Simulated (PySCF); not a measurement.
Geometry relaxation of CH$_{3}$F$_{3}$OSi

- system: CH$_{3}$F$_{3}$OSi
- method: PBE0-D3(BJ)/def2-SVP geometry optimisation, gas phase (PySCF 2.14.0)

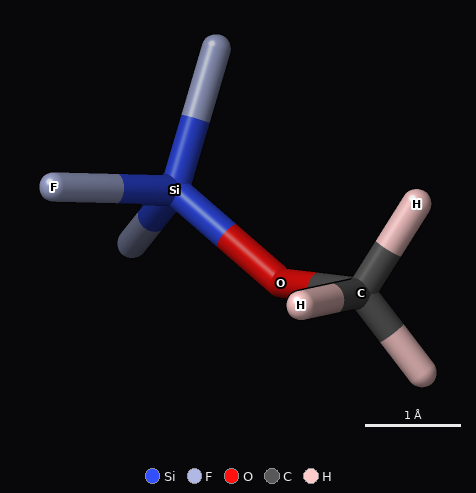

Figure 1. The structure as given in the input (stick view, seen at a tilt).

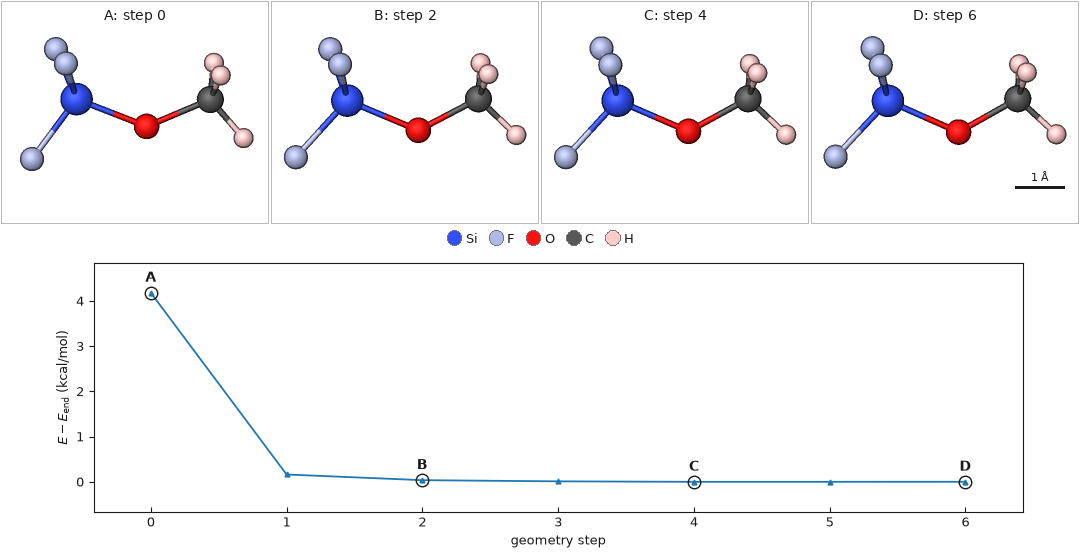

Figure 2. Frames of the relaxation (ball-and-stick view, seen on its broad side) above the curves, on which the letters mark them (steps are counted from 0).

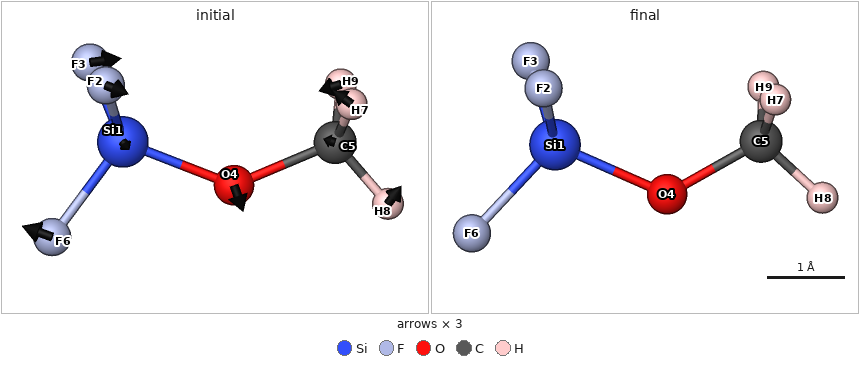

Figure 3. Before (left) and after (right) the relaxation, at one scale (ball-and-stick view, seen on its broad side). The black arrows give the displacements, magnified 3 times. The largest moves after the best rigid fit, 0.14 Å, are those of F3 and F6. Largest moves by element: F 0.14 Å, O 0.12 Å, H 0.11 Å, C 0.06 Å, Si 0.05 Å. Among the contacts that change: Si1–O4 1.569 → 1.614 Å, Si1–F3 1.554 → 1.598 Å, Si1–F6 1.550 → 1.590 Å, C5–H8 1.069 → 1.098 Å. Among the angles that change: Si1–O4–C5 135.7° → 126.7°, O4–Si1–F6 105.1° → 108.7°, F3–Si1–O4 114.9° → 111.8°. Over 6 geometry steps the energy falls by 4.18 kcal/mol. Largest force component: 2.6 eV/Å at the start, 0.014 eV/Å at the end. (Atoms are counted from 1 in the order of the input.)

The input that produced these results follows, with the program's output.

Input:
```
{"job": {"xc": "PBE0", "basis": "def2-SVP", "d3": "d3bj", "grid": 2, "kind": "geom", "shake": 0.01}, "charge": 0, "multiplicity": 1}
Si     1.324039    -0.185342    -0.039834
F      1.827709     1.323097     0.068575
F      1.605346    -0.801620     1.359178
O     -0.162629    -0.303807    -0.526229
C     -1.442222     0.124223    -0.035671
F      2.162197    -0.901713    -1.128939
H     -1.459669     1.217869     0.025219
H     -2.189250    -0.220471    -0.718557
H     -1.621273    -0.275383     0.987709
```

The first line tells a small driver script what to run in PySCF; the rest is the geometry in Å.

Launched with:
```bash
OMP_NUM_THREADS=1 python <driver script> task.json out
```

Output:
```
step   0  E = -703.42878683  max force = 0.051463
step   1  E = -703.43519135  max force = 0.007197
step   2  E = -703.43539130  max force = 0.002458
step   3  E = -703.43543277  max force = 0.001543
step   4  E = -703.43544971  max force = 0.000873
step   5  E = -703.43544959  max force = 0.000471
step   6  E = -703.43544816  max force = 0.000271
optimisation converged
```

Trajectory as extended XYZ (Å, eV, eV/Å), 7 frames, from step=0 to step=6:
```
9
Properties=species:S:1:pos:R:3:forces:R:3 step=0 energy=-19141.27226
Si    1.3240   -0.1853   -0.0398    0.1233   1.5816  -0.1305
F     1.8277    1.3231    0.0686    0.0464   0.3374  -0.0181
F     1.6054   -0.8016    1.3592    0.2475  -0.8886   1.6688
O    -0.1626   -0.3038   -0.5262   -2.6463   0.0780  -0.0906
C    -1.4422    0.1242   -0.0357    1.8046  -0.0136   0.8690
F     2.1622   -0.9017   -1.1289    1.2823  -0.9455  -1.2143
H    -1.4597    1.2179    0.0252   -0.1066   0.1934  -0.0650
H    -2.1892   -0.2205   -0.7186   -0.7365  -0.3582  -0.5937
H    -1.6213   -0.2754    0.9877   -0.0146   0.0156  -0.4256
9
Properties=species:S:1:pos:R:3:forces:R:3 step=1 energy=-19141.44653
Si    1.2599   -0.2109   -0.1179    0.0670   0.0148   0.1657
F     1.7494    1.3073   -0.0152   -0.0072  -0.0453   0.0105
F     1.5108   -0.8925    1.3046    0.0248   0.0639   0.0674
O    -0.2848   -0.3203   -0.5499    0.1840  -0.0868  -0.2096
C    -1.4321    0.1766    0.0797   -0.3701   0.0408  -0.1786
F     2.1675   -0.9639   -1.1822   -0.0035  -0.0123  -0.1175
H    -1.4194    1.2769    0.1434    0.0386   0.0050   0.0159
H    -2.2986   -0.1240   -0.5324    0.0408   0.0671   0.1357
H    -1.5577   -0.2397    1.0890    0.0257  -0.0470   0.1106
9
Properties=species:S:1:pos:R:3:forces:R:3 step=2 energy=-19141.45197
Si    1.2602   -0.2125   -0.1166    0.0118   0.0154   0.0745
F     1.7450    1.3068   -0.0211    0.0057   0.0003   0.0112
F     1.5133   -0.8750    1.3153    0.0044   0.0316   0.0028
O    -0.2828   -0.3260   -0.5610   -0.0561  -0.0520  -0.1264
C    -1.4355    0.1718    0.0738   -0.0187   0.0385   0.0844
F     2.1661   -0.9638   -1.1854   -0.0091  -0.0149  -0.0347
H    -1.4068    1.2711    0.1513    0.0086  -0.0035   0.0050
H    -2.3151   -0.1103   -0.5222    0.0523  -0.0198  -0.0125
H    -1.5492   -0.2528    1.0851    0.0012   0.0044  -0.0044
9
Properties=species:S:1:pos:R:3:forces:R:3 step=3 energy=-19141.45310
Si    1.2569   -0.2115   -0.1194    0.0209   0.0118   0.0252
F     1.7417    1.3081   -0.0293    0.0041   0.0086   0.0029
F     1.5108   -0.8617    1.3179   -0.0024   0.0092  -0.0107
O    -0.2855   -0.3281   -0.5685   -0.0419  -0.0332  -0.0671
C    -1.4334    0.1701    0.0774    0.0341   0.0145   0.0793
F     2.1596   -0.9670   -1.1889   -0.0066  -0.0072   0.0025
H    -1.3989    1.2686    0.1632   -0.0025  -0.0034   0.0012
H    -2.3124   -0.1067   -0.5192   -0.0059  -0.0096  -0.0156
H    -1.5438   -0.2624    1.0861    0.0002   0.0094  -0.0176
9
Properties=species:S:1:pos:R:3:forces:R:3 step=4 energy=-19141.45356
Si    1.2518   -0.2090   -0.1278    0.0227   0.0048  -0.0159
F     1.7366    1.3112   -0.0450   -0.0032   0.0024  -0.0113
F     1.5032   -0.8448    1.3160   -0.0043  -0.0121  -0.0073
O    -0.2905   -0.3311   -0.5810   -0.0247  -0.0017  -0.0062
C    -1.4287    0.1674    0.0850    0.0449  -0.0062   0.0244
F     2.1534   -0.9732   -1.1927   -0.0012   0.0057   0.0239
H    -1.3864    1.2644    0.1831   -0.0080   0.0029  -0.0023
H    -2.3134   -0.0992   -0.5075   -0.0257   0.0038  -0.0029
H    -1.5308   -0.2762    1.0891   -0.0005   0.0003  -0.0023
9
Properties=species:S:1:pos:R:3:forces:R:3 step=5 energy=-19141.45356
Si    1.2477   -0.2076   -0.1372    0.0136  -0.0007  -0.0242
F     1.7317    1.3131   -0.0609   -0.0052  -0.0021  -0.0147
F     1.4969   -0.8356    1.3104   -0.0024  -0.0157  -0.0016
O    -0.2956   -0.3326   -0.5902   -0.0073   0.0138   0.0174
C    -1.4245    0.1658    0.0930    0.0233  -0.0123  -0.0048
F     2.1503   -0.9778   -1.1966    0.0011   0.0082   0.0197
H    -1.3769    1.2619    0.1994   -0.0051   0.0033  -0.0013
H    -2.3166   -0.0919   -0.4928   -0.0182   0.0067   0.0062
H    -1.5179   -0.2859    1.0941    0.0002  -0.0011   0.0035
9
Properties=species:S:1:pos:R:3:forces:R:3 step=6 energy=-19141.45352
Si    1.2455   -0.2078   -0.1442    0.0006  -0.0035  -0.0124
F     1.7283    1.3134   -0.0718   -0.0028  -0.0029  -0.0098
F     1.4945   -0.8348    1.3039    0.0006  -0.0074   0.0007
O    -0.2992   -0.3331   -0.5938    0.0042   0.0137   0.0139
C    -1.4220    0.1658    0.0990   -0.0004  -0.0077  -0.0118
F     2.1494   -0.9796   -1.2009    0.0003   0.0034   0.0045
H    -1.3720    1.2616    0.2079   -0.0003   0.0017   0.0008
H    -2.3201   -0.0875   -0.4803   -0.0037   0.0035   0.0082
H    -1.5092   -0.2885    1.0994    0.0015  -0.0008   0.0060
```

Key numbers:

- outcome: converged
- total energy: −703.435448 hartree
- dipole moment: 2.49 D
- point group: C1
- hardware: 1 CPU thread, shared host
- wall time: 36 s
- peak memory: 0.52 GiB

Hardware used: one thread of Arm Neoverse V1. The machine was shared with other jobs.
